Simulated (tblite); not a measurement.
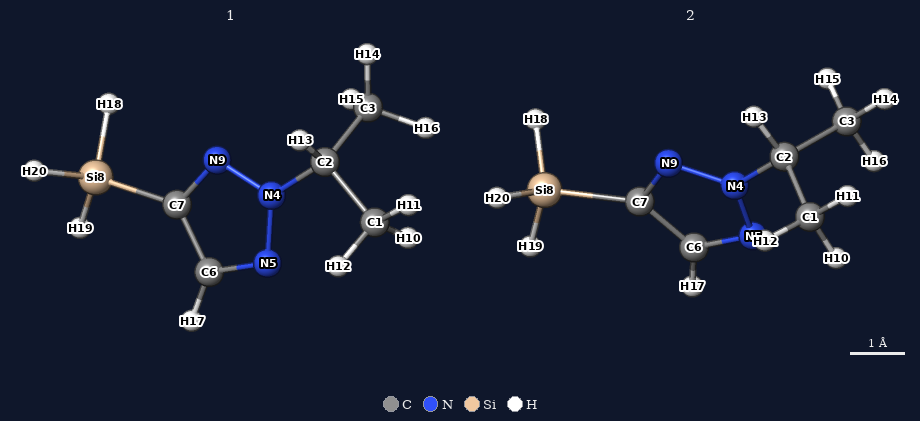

Two geometries of C₅H₁₁N₃Si, drawn at one scale. One is the start of a relaxation, the other its converged end. A ball-and-stick model, seen at a tilt.

All numbers below come from tblite 0.8.0, GFN2-xTB geometry optimisation, gas phase. 

Question: Which geometry has the lower energy?

Answer: Structure 2 is the relaxed one. The energy falls by 70.3 kJ/mol in 175 geometry steps. The atom that moves furthest after the best rigid fit is H14 (1.37 Å). Largest moves by element: H 1.37 Å, N 0.97 Å, C 0.88 Å, Si 0.45 Å. Among the contacts that change: C3–H16 1.140 → 1.087 Å, C1–H12 1.117 → 1.088 Å, C1–H10 1.114 → 1.087 Å, N5–C6 1.349 → 1.322 Å. Bond angles that change, for instance: N5–N4–N9 107.6° → 114.9°, C2–N4–N5 128.9° → 122.5°, C2–C1–H12 104.9° → 110.5°. Among other motions, torsion angles change about C2–C3 by about 60°, C2–N4 by about 55°, C7–Si8 by about 30°.
